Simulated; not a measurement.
# Breaking a chain at one bond: linear Se chain

Runs of a linear Se chain, by PBEsol; each point is a run of its own. Both spins are treated alike. The vertical scale is logarithmic.

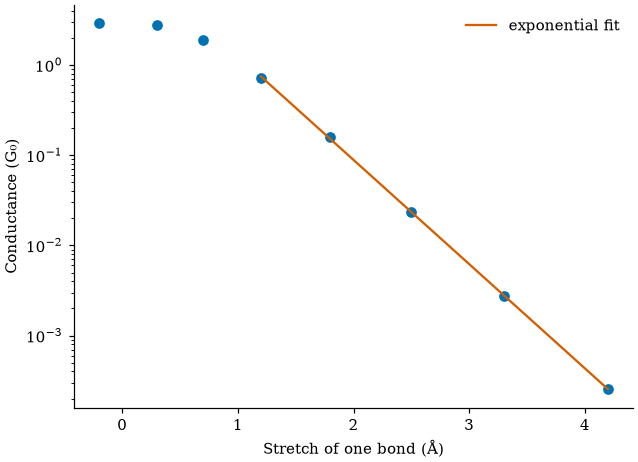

With the bond near its usual length the chain conducts 2.93 G₀; stretched by 4.2 Å it has 0.00025 G₀ left. Beyond 0.9 Å of stretch the conductance falls by a factor e for every 0.38 Å, which is a decay of β = 2.66 per Å. Single conductances are uncertain: the largest of the program's own error estimates, for steps of the potential in the leads, reaches 24 %, and others add to it.

Values given without a source come from calculations.

Measured cost of this study's runs, whether or not they are used above (SCF, transmission and DOS, PBEsol, Se, 13 atoms, k-mesh 1×1×4, cutoff 420 eV): 8 runs, 35 to 47 s each, on 4 threads of Arm Neoverse V2, shared host.
